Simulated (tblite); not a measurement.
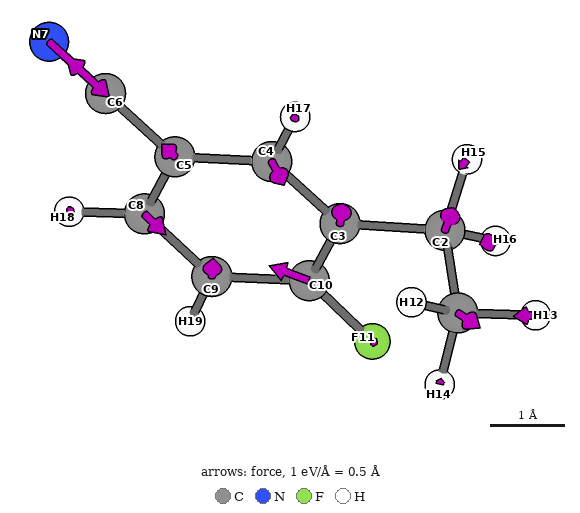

Starting geometry of C₉H₈FN with the computed forces as purple arrows. Style: ball-and-stick. Shown from a free direction.

Level of theory: GFN2-xTB geometry optimisation, gas phase in tblite 0.8.0. 

### What follows when this structure is relaxed?

It isn't relaxed: the largest force vector, on the N atom, is 2.53 eV/Å. The final displacements follow the starting forces only in part (cosine between the two patterns 0.35). After 41 geometry steps the energy has fallen by 2.90 kcal/mol. The largest moves after the best rigid fit, 0.061 Å, are those of N and H atoms. By element the largest moves are N 0.061 Å, H 0.061 Å, F 0.040 Å, C 0.039 Å. Some distances before and after: C–C 1.413 → 1.386 Å, C–H 1.117 → 1.091 Å, C–C 1.438 → 1.414 Å, C–C 1.509 → 1.530 Å. Bond angles that change, for instance: H–C–H 105.1° → 108.6°, C–C–C 119.6° → 117.2°.
